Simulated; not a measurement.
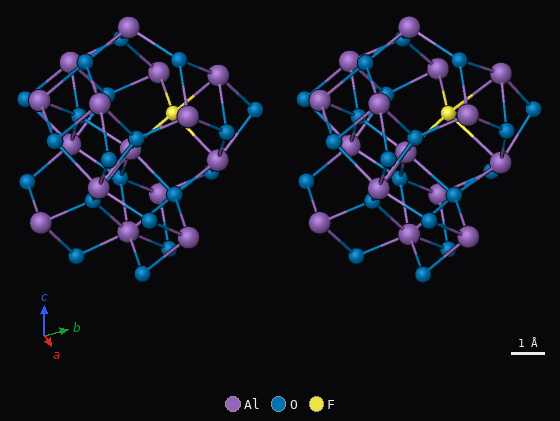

Two geometries of a defect cell of composition Al₄₈O₇₁F, drawn at one scale. One is the start of a relaxation, the other its converged end. The picture is a ball-and-stick view of the atoms within 4.2 Å of the atom that moves most (axes of the cell of the calculation (origin shifted)), seen slightly off an axis.

Theory: DFT, PBEsol, PAW, plane waves. (plane-wave cutoff 420 eV; k-point mesh 1 × 1 × 1; mesh shifted by (0.25, 0.25, 0.25); collinear spin; atoms relaxed in a fixed cell; force threshold 0.03 eV/Å; at most 80 steps)

### Which one is relaxed?

The right one is the relaxed one. Over 4 geometry steps the energy falls by 2.298 eV per cell of the calculation. Largest force component: 3.2 eV/Å at the start, 0.018 eV/Å at the end. The largest moves, 0.17 Å, are those of Al atoms. By element the largest moves are Al 0.17 Å, F 0.16 Å, O 0.08 Å. The cell doesn't change. Near-neighbour distances that change, for instance: Al–F 1.980 → 2.208 Å, Al–F 1.971 → 2.194 Å, Al–O 2.002 → 1.877 Å, Al–O 1.884 → 2.008 Å. Bond angles that change, for instance: Al–O–Al 94.2° → 101.6°, Al–F–Al 120.6° → 128.0°, O–Al–F 100.0° → 93.6°. The run took 11 s on 1 × NVIDIA GB300 Max-Q with 8 threads of Arm Neoverse-V2, peak memory 2.2 GiB.
